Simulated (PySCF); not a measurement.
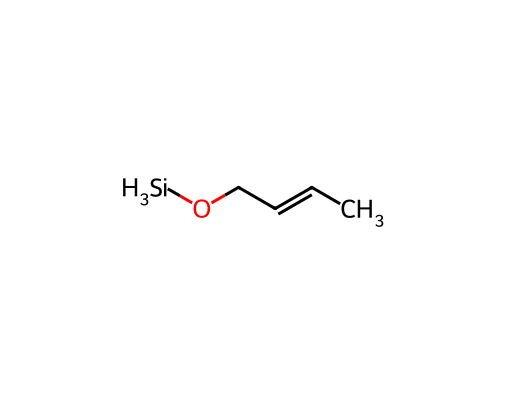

(Drawn from a calculation with PySCF.)

Skeletal drawing of a molecule.

### Give its SMILES.

C/C=C/CO[SiH3]

### Give the formula, hydrogens included.

C4H10OSi.

The PBE0-D3(BJ)/def2-SVP geometry optimisation behind this (16 atoms in its input) took 96 s (wall time) on one thread (processor not recorded).
